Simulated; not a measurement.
**SiH₄SCl+: an energy map over angle H4–S1–Si2 and dihedral H4–S1–Si2–Cl3**

Aim: map the energy of ClH₄SSi, SMILES [SH2+][SiH2]Cl, charge +1 over two coordinates, and find its wells, ridges and stiffness.

Computed with an electronic-structure code. Level: RHF/def2-TZVP.

## 1. The system as given

SMILES `[SH2+][SiH2]Cl`, 7 atoms, charge 1, spin multiplicity 1.

Atoms are counted from 1 here; the program's logs count them from 0.

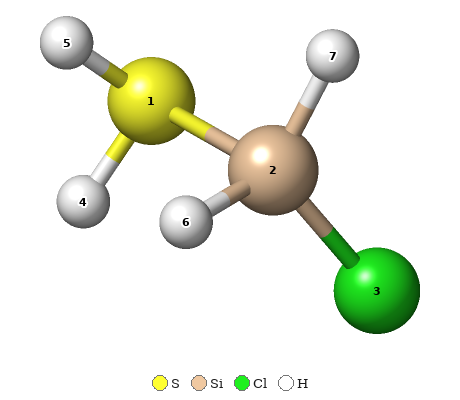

As it starts; sulfur yellow, silicon light orange, chlorine green, hydrogen white; atoms are numbered from 1 in the order of the file.

Geometry (Å):

```xyz
7
charge 1, multiplicity 1
S    -0.83334    0.01977   -1.19174
Si    0.80283   -0.09712    0.51218
Cl    0.97567   -2.09660    0.76870
H    -1.91156   -0.36757   -0.43820
H    -1.13571    1.35589   -1.09928
H     0.17035    0.62632    1.65044
H     1.93176    0.55931   -0.20210
```

This geometry comes from a loose relaxation at PBE in a small basis, which is not shown.

## 2. Relaxing the molecule

Contents of input.yaml:

```yaml
crystal:
  periodic: [false, false, false]
  atoms:
    - { symbol: S, position_ang: [-0.833341, 0.01977, -1.191737] }
    - { symbol: Si, position_ang: [0.802829, -0.09712, 0.512183] }
    - { symbol: Cl, position_ang: [0.975672, -2.096597, 0.768699] }
    - { symbol: H, position_ang: [-1.911565, -0.367574, -0.438197] }
    - { symbol: H, position_ang: [-1.135708, 1.355892, -1.099278] }
    - { symbol: H, position_ang: [0.170351, 0.626322, 1.65044] }
    - { symbol: H, position_ang: [1.931762, 0.559308, -0.2021] }
total_charge: 1
basis:
  gaussian: { orbitals: def2-TZVP }
hamiltonian:
  xc: hf
output:
  forces: true
relax:
  f_tol: 0.003
  max_steps: 120
```

The run is started by

```console
dft run input.yaml --threads 1 --pin off --max-ram 2560MiB --backend cpu --events-out ev --progress --plain --runs-dir out
```

What it wrote, cut to the lines that bear on the results:

```text
Warning: RAYON_NUM_THREADS=1 ignored (pool sized by the plan → 1); use --threads N
[...]
Functional definition: HF
[...]
1128 factors; their error is unknown
[...]
mean field -31241.91212809 eV, -1148.1190941787 hartree, gradient 9.5e-6 eV, S^2 0.000000; 0 other end points of the search recorded, 0 dependent functions left out
[...]
reference -31241.91212809 eV, -1148.1190941787 hartree; 25, 25 occupied and 110, 110 virtual orbitals, 1128 factors
relax step   1: F+E_penalty+E_count = -31241.91212809 eV  Δ(F+E_penalty+E_count) = +0.000e0 eV  max|allowed force component| = 9.970e-1 eV/Å  Δτ_max = 0.0000 Å  (30 SCF iters, accepted)
[...]
relax step   5: F+E_penalty+E_count = -31241.99602590 eV  Δ(F+E_penalty+E_count) = -6.358e-4 eV  max|allowed force component| = 1.233e-2 eV/Å  Δτ_max = 0.0076 Å  (29 SCF iters, accepted)
[...]
relax step   6: F+E_penalty+E_count = -31241.99605127 eV  Δ(F+E_penalty+E_count) = -2.537e-5 eV  max|allowed force component| = 1.252e-3 eV/Å  Δτ_max = 0.0023 Å  (29 SCF iters, accepted)
1128 factors; their error is unknown
[...]
mean field -31241.99605127 eV, -1148.1221782986 hartree, gradient 1.4e-5 eV, S^2 0.000000; 1 other end points of the search recorded, 0 dependent functions left out
[...]
reference -31241.99605127 eV, -1148.1221782986 hartree; 25, 25 occupied and 110, 110 virtual orbitals, 1128 factors
Total energy: -31241.99605127 eV, -1148.1221782986 hartree
Atom 0 at    -0.838036     0.036023    -1.156094 Å, force     0.000261    -0.000621     0.001085 eV/Å
Atom 1 at     0.788857    -0.096557     0.499981 Å, force    -0.001240     0.000344     0.000850 eV/Å
Atom 2 at     0.973109    -2.065493     0.768179 Å, force     0.000123    -0.000185     0.000174 eV/Å
Atom 3 at    -1.898479    -0.373184    -0.456445 Å, force     0.000549     0.000287    -0.000086 eV/Å
Atom 4 at    -1.121970     1.339398    -1.095156 Å, force    -0.000215     0.000771    -0.000338 eV/Å
Atom 5 at     0.195347     0.613834     1.622395 Å, force     0.000191    -0.000946    -0.001252 eV/Å
Atom 6 at     1.901173     0.545979    -0.182849 Å, force     0.000330     0.000349    -0.000432 eV/Å
Dipole moment:    -0.567702     0.848279    -0.263253 e Å
```

Wall time 21 s (1 thread of Arm Neoverse V1, shared host); peak memory 0.27 GiB.

Energy and force along the way:

```csv
step,energy from step 1 (eV),largest force component (eV/Å)
1,0.0000,0.9970
2,-0.0683,0.3926
3,-0.0792,0.2181
4,-0.0833,0.1067
5,-0.0839,0.0123
6,-0.0839,0.0013
```

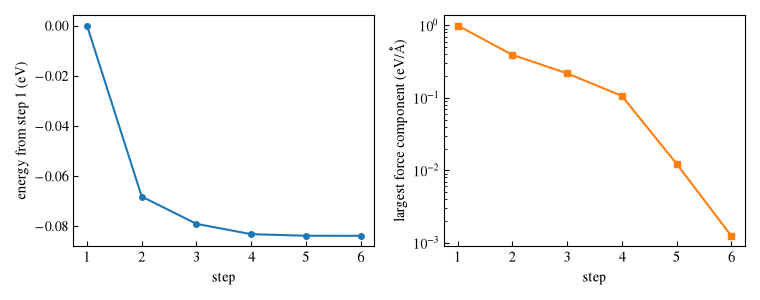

Energy and force, step by step.

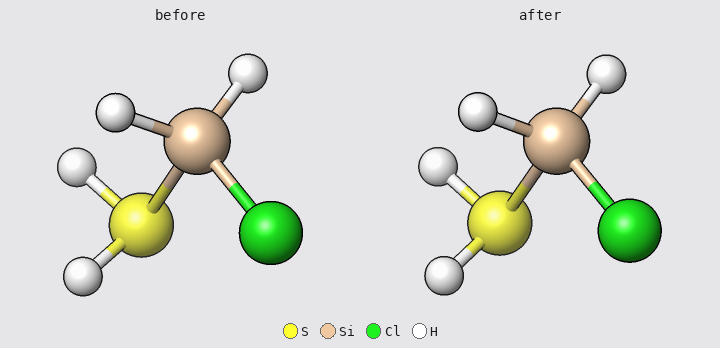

The geometry before (left) and after (right).

Bond lengths before and after, largest changes first:

```csv
bond,before (Å),after (Å),change (Å)
S1–Si2,2.365,2.325,-0.040
S1–H5,1.373,1.335,-0.038
S1–H4,1.371,1.335,-0.037
Si2–H6,1.490,1.455,-0.035
Si2–H7,1.488,1.455,-0.034
Si2–Cl3,2.023,1.996,-0.028
```

## 3. The grid

The axes are (1) angle H4–S1–Si2: 15 values from 54.5 to 144.5 °; (2) dihedral H4–S1–Si2–Cl3: 15 values from −180 to 156 °, periodic.

Nothing else is relaxed (all other coordinates rigid). Energies count from the relaxed molecule at the same level. Points are written as (first, second).

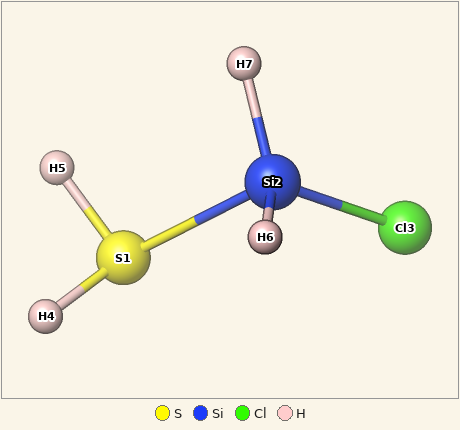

The geometry at (118.8°, 132°).

Below, 3 of the grid's runs; all are launched alike.

## 4. Point (99.5°, 60°)

Contents of input.yaml:

```yaml
crystal:
  periodic: [false, false, false]
  atoms:
    - { symbol: S, position_ang: [-0.838036, 0.036023, -1.156094] }
    - { symbol: Si, position_ang: [0.788857, -0.096557, 0.499981] }
    - { symbol: Cl, position_ang: [0.742994, -2.028726, 0.997182] }
    - { symbol: H, position_ang: [-1.898465, -0.373187, -0.456425] }
    - { symbol: H, position_ang: [-1.12197, 1.339398, -1.095156] }
    - { symbol: H, position_ang: [0.302314, 0.805435, 1.532652] }
    - { symbol: H, position_ang: [1.958009, 0.324524, -0.256413] }
total_charge: 1
basis:
  gaussian: { orbitals: def2-TZVP }
hamiltonian:
  xc: hf
output:
  forces: true
```

The run is started by

```console
dft run input.yaml --threads 1 --pin off --max-ram 2560MiB --backend cpu --events-out ev --progress --plain --runs-dir out
```

What it wrote, cut to the lines that bear on the results:

```text
Warning: RAYON_NUM_THREADS=1 ignored (pool sized by the plan → 1); use --threads N
[...]
[... 1 set-up line as earlier in the session ...]
[...]
1128 factors; their error is unknown
[...]
mean field -31241.99322255 eV, -1148.1220743450 hartree, gradient 8.9e-6 eV, S^2 0.000000; 0 other end points of the search recorded, 0 dependent functions left out
[...]
reference -31241.99322255 eV, -1148.1220743450 hartree; 25, 25 occupied and 110, 110 virtual orbitals, 1128 factors
Total energy: -31241.99322255 eV, -1148.1220743450 hartree
Atom 0 at    -0.838036     0.036023    -1.156094 Å, force    -0.015486    -0.002254    -0.003655 eV/Å
Atom 1 at     0.788857    -0.096557     0.499981 Å, force     0.001269     0.011141     0.004246 eV/Å
Atom 2 at     0.742994    -2.028726     0.997182 Å, force     0.008687    -0.016488    -0.004518 eV/Å
Atom 3 at    -1.898465    -0.373187    -0.456425 Å, force     0.004938     0.010349     0.011381 eV/Å
Atom 4 at    -1.121970     1.339398    -1.095156 Å, force     0.002333    -0.001361    -0.017030 eV/Å
Atom 5 at     0.302314     0.805435     1.532652 Å, force    -0.001727    -0.002409    -0.000267 eV/Å
Atom 6 at     1.958009     0.324524    -0.256413 Å, force    -0.000014     0.001023     0.009842 eV/Å
Dipole moment:    -0.487602     0.836896    -0.341889 e Å
```

It took 2.7 s on 1 thread of Arm Neoverse V1, shared host; peak memory 0.26 GiB.

That is 0.0028 eV from the zero.

## 5. Point (118.8°, 132°)

Contents of input.yaml:

```yaml
crystal:
  periodic: [false, false, false]
  atoms:
    - { symbol: S, position_ang: [-0.838036, 0.036023, -1.156094] }
    - { symbol: Si, position_ang: [0.788857, -0.096557, 0.499981] }
    - { symbol: Cl, position_ang: [2.26541, -1.072565, -0.421859] }
    - { symbol: H, position_ang: [-2.09316, -0.302054, -0.852999] }
    - { symbol: H, position_ang: [-1.12197, 1.339398, -1.095156] }
    - { symbol: H, position_ang: [0.137676, -0.848072, 1.562013] }
    - { symbol: H, position_ang: [1.029361, 1.318738, 0.735464] }
total_charge: 1
basis:
  gaussian: { orbitals: def2-TZVP }
hamiltonian:
  xc: hf
output:
  forces: true
```

The run is started by

```console
dft run input.yaml --threads 1 --pin off --max-ram 2560MiB --backend cpu --events-out ev --progress --plain --runs-dir out
```

What it wrote, cut to the lines that bear on the results:

```text
Warning: RAYON_NUM_THREADS=1 ignored (pool sized by the plan → 1); use --threads N
[...]
[... 1 set-up line as earlier in the session ...]
[...]
1128 factors; their error is unknown
[...]
mean field -31241.78553562 eV, -1148.1144419911 hartree, gradient 8.7e-6 eV, S^2 0.000000; 0 other end points of the search recorded, 0 dependent functions left out
[...]
reference -31241.78553562 eV, -1148.1144419911 hartree; 25, 25 occupied and 110, 110 virtual orbitals, 1128 factors
Total energy: -31241.78553562 eV, -1148.1144419911 hartree
Atom 0 at    -0.838036     0.036023    -1.156094 Å, force    -0.345740     0.625283    -0.907036 eV/Å
Atom 1 at     0.788857    -0.096557     0.499981 Å, force    -0.127618    -0.311789     0.477526 eV/Å
Atom 2 at     2.265410    -1.072565    -0.421859 Å, force    -0.091757     0.096879     0.021811 eV/Å
Atom 3 at    -2.093160    -0.302054    -0.852999 Å, force     0.251778    -0.450917     0.610065 eV/Å
Atom 4 at    -1.121970     1.339398    -1.095156 Å, force     0.262382     0.026137    -0.107667 eV/Å
Atom 5 at     0.137676    -0.848072     1.562013 Å, force     0.032217     0.008740    -0.004489 eV/Å
Atom 6 at     1.029361     1.318738     0.735464 Å, force     0.018739     0.005667    -0.090210 eV/Å
Dipole moment:    -1.030603     0.487078     0.123170 e Å
```

Wall time 2.8 s (1 thread of Arm Neoverse V1, shared host); peak memory 0.26 GiB.

That is 0.21 eV from the zero.

## 6. The run at (131.6°, −36°)

Contents of input.yaml:

```yaml
crystal:
  periodic: [false, false, false]
  atoms:
    - { symbol: S, position_ang: [-0.838036, 0.036023, -1.156094] }
    - { symbol: Si, position_ang: [0.788857, -0.096557, 0.499981] }
    - { symbol: Cl, position_ang: [-0.212726, 0.45664, 2.135032] }
    - { symbol: H, position_ang: [-2.145195, -0.233235, -1.137778] }
    - { symbol: H, position_ang: [-1.12197, 1.339398, -1.095156] }
    - { symbol: H, position_ang: [1.802709, 0.850692, 0.062319] }
    - { symbol: H, position_ang: [1.119291, -1.511076, 0.420573] }
total_charge: 1
basis:
  gaussian: { orbitals: def2-TZVP }
hamiltonian:
  xc: hf
output:
  forces: true
```

The run is started by

```console
dft run input.yaml --threads 1 --pin off --max-ram 2560MiB --backend cpu --events-out ev --progress --plain --runs-dir out
```

What it wrote, cut to the lines that bear on the results:

```text
Warning: RAYON_NUM_THREADS=1 ignored (pool sized by the plan → 1); use --threads N
[...]
[... 1 set-up line as earlier in the session ...]
[...]
1128 factors; their error is unknown
[...]
mean field -31241.47546254 eV, -1148.1030470157 hartree, gradient 9.2e-6 eV, S^2 0.000000; 0 other end points of the search recorded, 0 dependent functions left out
[...]
reference -31241.47546254 eV, -1148.1030470157 hartree; 25, 25 occupied and 110, 110 virtual orbitals, 1128 factors
Total energy: -31241.47546254 eV, -1148.1030470157 hartree
Atom 0 at    -0.838036     0.036023    -1.156094 Å, force    -0.017711     1.182734    -1.723722 eV/Å
Atom 1 at     0.788857    -0.096557     0.499981 Å, force    -0.579018    -0.565281     0.957873 eV/Å
Atom 2 at    -0.212726     0.456640     2.135032 Å, force     0.199352     0.031455     0.250466 eV/Å
Atom 3 at    -2.145195    -0.233235    -1.137778 Å, force     0.143232    -0.864994     1.000010 eV/Å
Atom 4 at    -1.121970     1.339398    -1.095156 Å, force     0.475483     0.085129    -0.108244 eV/Å
Atom 5 at     1.802709     0.850692     0.062319 Å, force    -0.236890     0.090547    -0.347009 eV/Å
Atom 6 at     1.119291    -1.511076     0.420573 Å, force     0.015552     0.040409    -0.029373 eV/Å
Dipole moment:    -0.156904    -0.037367    -0.774385 e Å
```

Run time: 2.9 s. Hardware: 1 thread of Arm Neoverse V1, shared host; peak memory 0.26 GiB.

Energy on the map's scale: 0.52 eV.

## 7. The map

225 points were computed. Energies in eV, from the relaxed molecule at the same level:

| dihedral H4–S1–Si2–Cl3 (°) ↓, angle H4–S1–Si2 (°) → | 54.5 | 60.9 | 67.4 | 73.8 | 80.2 | 86.6 | 93.1 | 99.5 | 105.9 | 112.4 | 118.8 | 125.2 | 131.6 | 138.1 | 144.5 |
| --- | --- | --- | --- | --- | --- | --- | --- | --- | --- | --- | --- | --- | --- | --- | --- |
| 156 | 1.18 | 0.87 | 0.61 | 0.41 | 0.25 | 0.13 | 0.06 | 0.04 | 0.06 | 0.11 | 0.21 | 0.34 | 0.49 | 0.67 | 0.87 |
| 132 | 1.20 | 0.90 | 0.64 | 0.43 | 0.27 | 0.15 | 0.08 | 0.05 | 0.06 | 0.12 | 0.21 | 0.34 | 0.49 | 0.67 | 0.87 |
| 108 | 1.20 | 0.89 | 0.63 | 0.42 | 0.26 | 0.14 | 0.06 | 0.03 | 0.05 | 0.10 | 0.19 | 0.32 | 0.48 | 0.66 | 0.86 |
| 84 | 1.17 | 0.86 | 0.59 | 0.38 | 0.22 | 0.10 | 0.03 | 0.01 | 0.02 | 0.08 | 0.18 | 0.31 | 0.47 | 0.66 | 0.86 |
| 60 | 1.15 | 0.84 | 0.57 | 0.36 | 0.20 | 0.09 | 0.02 | 0.00 | 0.03 | 0.09 | 0.19 | 0.33 | 0.49 | 0.68 | 0.88 |
| 36 | 1.18 | 0.87 | 0.60 | 0.39 | 0.23 | 0.11 | 0.05 | 0.03 | 0.05 | 0.12 | 0.22 | 0.36 | 0.52 | 0.71 | 0.92 |
| 12 | 1.22 | 0.90 | 0.63 | 0.42 | 0.25 | 0.14 | 0.07 | 0.05 | 0.07 | 0.14 | 0.24 | 0.38 | 0.54 | 0.73 | 0.93 |
| −12 | 1.21 | 0.89 | 0.62 | 0.41 | 0.24 | 0.13 | 0.06 | 0.04 | 0.06 | 0.13 | 0.23 | 0.37 | 0.53 | 0.72 | 0.93 |
| −36 | 1.16 | 0.83 | 0.57 | 0.36 | 0.20 | 0.09 | 0.03 | 0.01 | 0.04 | 0.11 | 0.22 | 0.35 | 0.52 | 0.71 | 0.91 |
| −60 | 1.13 | 0.81 | 0.55 | 0.34 | 0.19 | 0.08 | 0.02 | 0.01 | 0.04 | 0.11 | 0.22 | 0.36 | 0.52 | 0.71 | 0.91 |
| −84 | 1.16 | 0.85 | 0.59 | 0.38 | 0.22 | 0.11 | 0.05 | 0.03 | 0.06 | 0.13 | 0.23 | 0.37 | 0.53 | 0.72 | 0.92 |
| −108 | 1.20 | 0.89 | 0.63 | 0.42 | 0.26 | 0.14 | 0.07 | 0.05 | 0.07 | 0.14 | 0.23 | 0.37 | 0.53 | 0.72 | 0.91 |
| −132 | 1.21 | 0.90 | 0.63 | 0.42 | 0.25 | 0.14 | 0.06 | 0.04 | 0.06 | 0.12 | 0.21 | 0.34 | 0.50 | 0.69 | 0.89 |
| −156 | 1.19 | 0.87 | 0.60 | 0.39 | 0.23 | 0.11 | 0.04 | 0.02 | 0.03 | 0.09 | 0.19 | 0.32 | 0.48 | 0.67 | 0.86 |
| −180 | 1.17 | 0.85 | 0.59 | 0.38 | 0.22 | 0.11 | 0.04 | 0.02 | 0.04 | 0.10 | 0.19 | 0.32 | 0.48 | 0.66 | 0.86 |

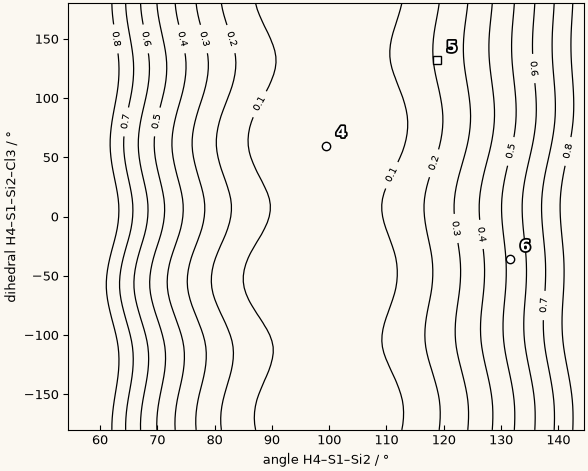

The map; numbers mark the steps of this session that print a point's run. In the figure: contour lines labelled in eV.

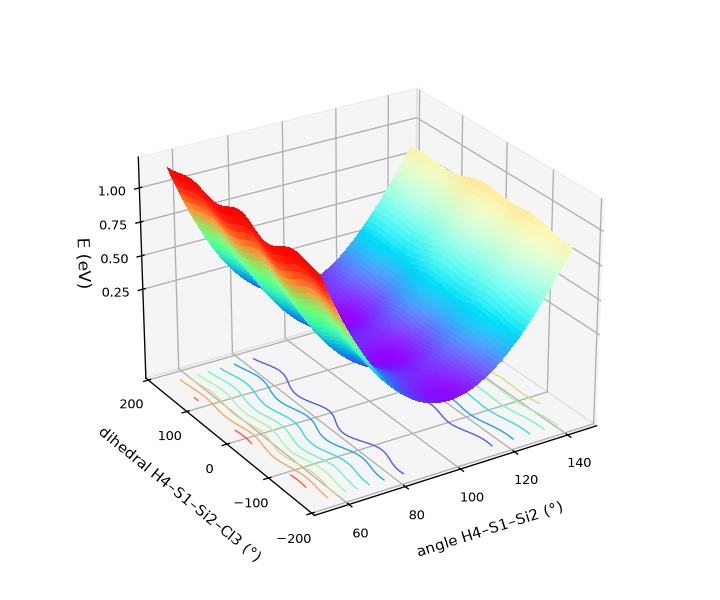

The same map in relief. In the figure: a relief with its contours projected below. Between grid points the surface is interpolated.

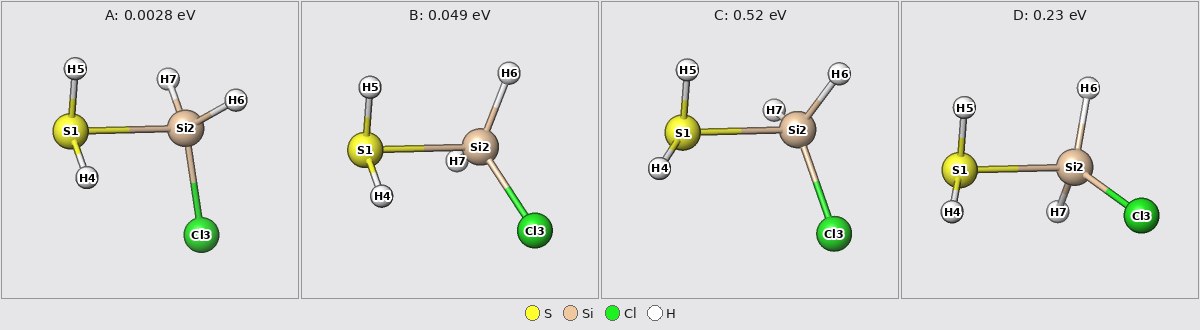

Structures on the grid, at one scale: A at (99.5°, 60°); B at (99.5°, 12°); C at (131.6°, 36°); D at (118.8°, −12°).

The largest force on an atom (eV/Å) at each point:

```csv
"dihedral H4–S1–Si2–Cl3 (°) ↓, angle H4–S1–Si2 (°) →",54.5,60.9,67.4,73.8,80.2,86.6,93.1,99.5,105.9,112.4,118.8,125.2,131.6,138.1,144.5
156,2.33,1.96,1.62,1.29,0.97,0.65,0.38,0.19,0.40,0.75,1.13,1.51,1.87,2.19,2.45
132,2.27,1.93,1.62,1.31,0.99,0.67,0.37,0.16,0.41,0.77,1.15,1.54,1.91,2.24,2.51
108,2.28,1.94,1.62,1.31,0.99,0.67,0.35,0.10,0.40,0.77,1.17,1.56,1.93,2.27,2.54
84,2.35,1.98,1.63,1.30,0.97,0.65,0.32,0.03,0.36,0.75,1.15,1.54,1.91,2.25,2.51
60,2.40,2.01,1.64,1.30,0.96,0.63,0.30,0.02,0.36,0.75,1.15,1.54,1.91,2.24,2.50
36,2.40,2.02,1.66,1.31,0.97,0.64,0.31,0.11,0.44,0.82,1.22,1.61,1.98,2.32,2.58
12,2.39,2.01,1.67,1.33,0.98,0.65,0.31,0.20,0.55,0.93,1.33,1.72,2.10,2.43,2.70
−12,2.39,2.01,1.66,1.31,0.97,0.63,0.30,0.25,0.59,0.98,1.38,1.77,2.14,2.47,2.72
−36,2.41,2.01,1.63,1.27,0.93,0.59,0.26,0.26,0.57,0.95,1.35,1.73,2.09,2.40,2.63
−60,2.40,1.99,1.62,1.26,0.92,0.58,0.29,0.25,0.52,0.90,1.28,1.66,2.02,2.32,2.55
−84,2.36,1.98,1.62,1.28,0.94,0.61,0.29,0.24,0.51,0.88,1.27,1.66,2.01,2.33,2.58
−108,2.32,1.97,1.64,1.31,0.98,0.65,0.32,0.24,0.53,0.91,1.31,1.70,2.07,2.40,2.67
−132,2.34,1.99,1.65,1.32,0.98,0.65,0.33,0.21,0.52,0.90,1.31,1.71,2.08,2.41,2.67
−156,2.40,2.00,1.65,1.30,0.97,0.64,0.33,0.20,0.46,0.85,1.24,1.64,2.00,2.32,2.56
−180,2.39,1.99,1.63,1.29,0.96,0.64,0.38,0.20,0.41,0.78,1.17,1.55,1.90,2.21,2.45
```

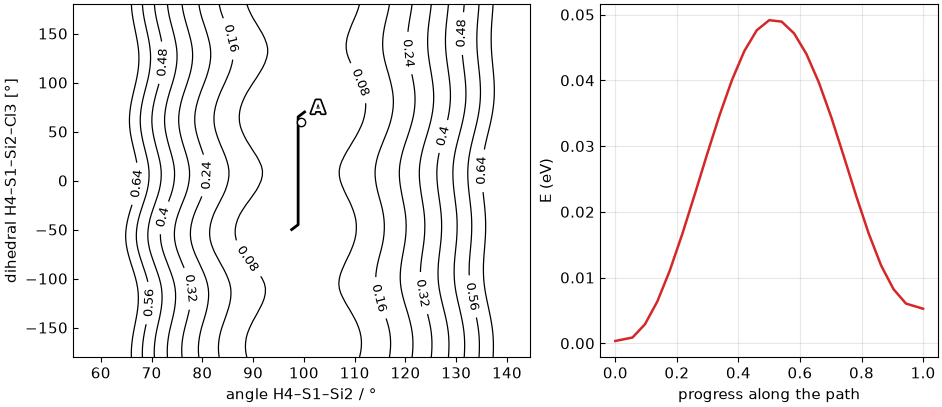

The easiest path on the interpolated surface, from its minimum near A. In the figure: contour lines labelled in eV, a line along the lowest path, the energy along the path at the right. Between grid points the surface is interpolated.

## 8. What came out

| quantity | value |
| --- | --- |
| lowest point | (99.5°, 60°), 0.0028 eV |
| highest computed point | (54.5°, 12°), 1.22 eV above the lowest |
| largest force on an atom (eV/Å) | 0.02 at (99.5°, 60°) to 2.72 at (144.5°, −12°); 0.02 at the lowest point |
| time for the whole task | 11 min on 1 thread, shared host |

In words: The lowest computed point is at (99.5°, 60°), 0.0028 eV from the relaxed molecule at the same level; the map holds 2 wells of about this depth. There is a further well near (99.5°, −156°) (0.013 eV above the lowest at that grid point). The highest computed point, (54.5°, 12°), lies 1.22 eV above the lowest. On the interpolated surface the easiest way out of the lowest well to the well at (99.5°, −60°) passes a barrier of about 0.049 eV. Round the minimum the valley is somewhat tilted: raising angle H4–S1–Si2 shifts the best value of dihedral H4–S1–Si2–Cl3 upwards (coupling k₁₂/√(k₁₁k₂₂) about −0.1).
